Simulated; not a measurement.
# STM images of two layers of 1T-NbTe₂

Constant-current images of two layers of 1T-NbTe₂, simulated with PBE-D3(BJ), 18 × 18 k-points in the plane, at a sample bias of −0.8 V and +0.8 V. Heights count from the topmost atom.

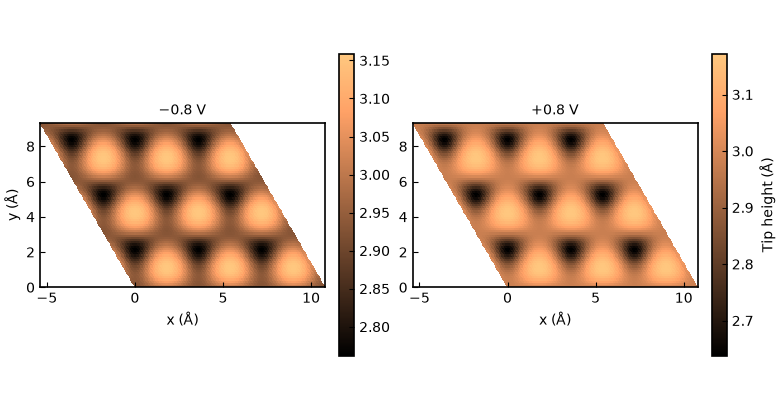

At −0.8 V, where electrons tunnel out of filled states of the sample, the tip stands highest over a Te atom of the outermost layer, and its height varies by 0.40 Å. At +0.8 V, where electrons tunnel into empty states of the sample, the tip stands highest over a Te atom of the outermost layer, and its height varies by 0.53 Å. Both polarities show the maximum at the same kind of site. The images rest on the density of states at the tip's centre (Tersoff–Hamann), without a real tip's shape or forces. Whether such a sheet can be made isn't tested here.

Run time: 27 s on 4 threads of Arm Neoverse V2, shared host (SCF and DOS, PBE-D3(BJ), NbTe2, 6 atoms, k-mesh 18×18×1, cutoff 420 eV).
